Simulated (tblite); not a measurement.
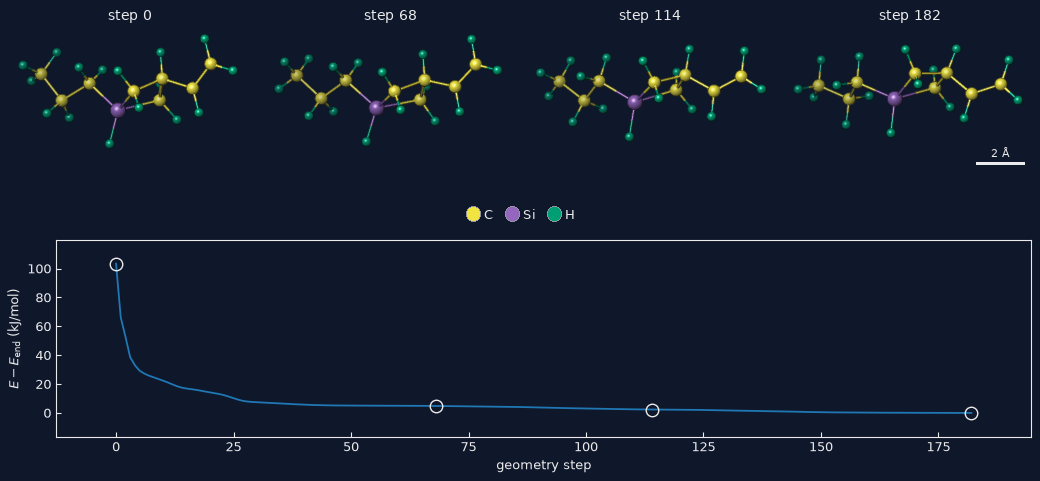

Frames of a relaxation of C$_{8}$H$_{16}$Si, marked on the history of the run. A ball-and-stick model, seen at a tilt.

Level of theory: GFN2-xTB geometry optimisation, gas phase (tblite 0.8.0). 

Describe the path.

The atom that moves furthest after the best rigid fit is an H atom (1.48 Å). Largest moves by element: H 1.48 Å, C 0.95 Å, Si 0.60 Å. Among the contacts that change: C–Si 1.835 → 1.898 Å, C–Si 1.849 → 1.911 Å, C–C 1.508 → 1.549 Å, C–H 1.127 → 1.088 Å. Bond angles that change, for instance: C–C–C 114.7° → 125.0°, C–C–H 122.5° → 114.6°, C–Si–C 110.2° → 117.9°. Among other motions, torsion angles change about C–Si by about 55°, C–C by about 35°, C–Si by about 25°. Over 182 geometry steps the energy falls by 103.4 kJ/mol. The run took 1.9 s on 1 thread of Arm Neoverse V1, on a shared host. From step 0 to 68: an H atom moves most (0.74 Å), energy −98.6 kJ/mol. From step 68 to 114: an H atom moves most (0.87 Å), energy −2.47 kJ/mol. From step 114 to 182: H atoms move most (0.69 Å), energy −2.36 kJ/mol.
